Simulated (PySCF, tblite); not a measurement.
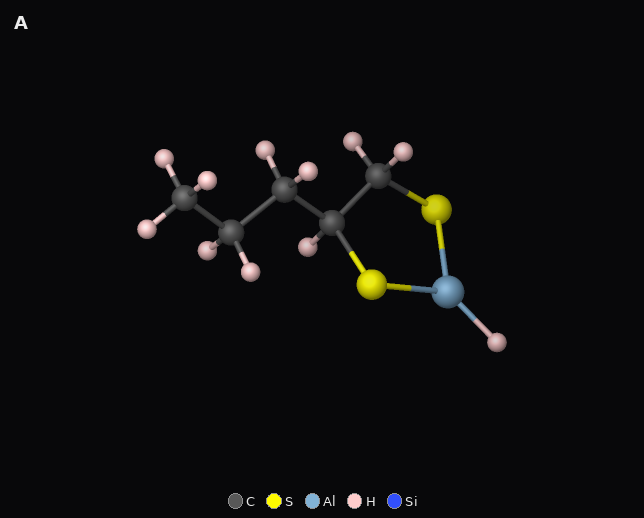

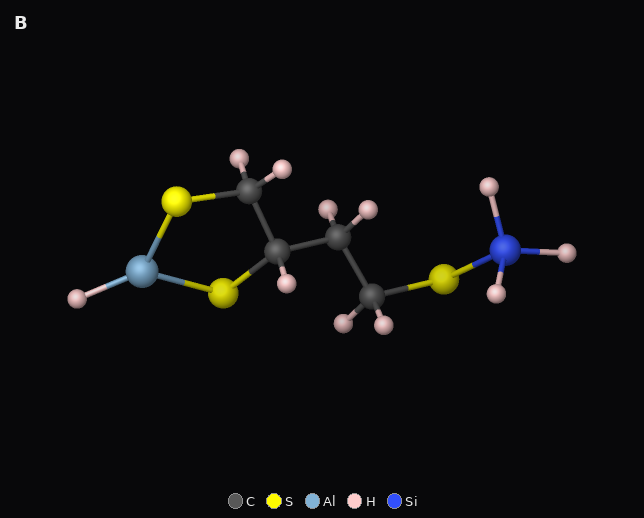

Two related species, optimised with GFN2-xTB; properties computed with PySCF 2.14.0. Both: charge 0, singlet.

### What are A and B?

A is C5H11AlS2, B is C4H11AlS3Si.

Compare them. With PBE0/pcSseg-1: dipole moment (D), HOMO–LUMO gap (eV), HOMO energy (Kohn–Sham orbital) (eV), shielding of Al (ppm), Hirshfeld charge of Al (e), IAO charge of Al (e). With GFN2-xTB: mean Al–H length (Å), mean Al–S length (Å).

```tsv
quantity	A	B
dipole moment (D)	1.20	1.54
HOMO–LUMO gap (eV)	5.85	5.68
HOMO energy (Kohn–Sham orbital) (eV)	−6.95	−6.92
shielding of Al (ppm)	301.1	301.7
Hirshfeld charge of Al (e)	0.43	0.43
IAO charge of Al (e)	0.66	0.67
mean Al–H length (Å)	1.514	1.513
mean Al–S length (Å)	2.196	2.198
```

Each is one conformer, and GFN2-xTB frequency runs at these geometries show minima.

The geometry is semi-empirical. Around Al, Si such bond lengths and angles can be off by a tenth of an ångström or more and by several degrees, and values that hang on the shape move with them.

Wall times with 19 to 20 atoms in the input: PBE0/pcSseg-1 NMR shielding in PySCF (2 runs), 74 s to 2 min each. They ran on one thread of Arm Neoverse N1. The hosts were shared with other jobs, which can slow a run.
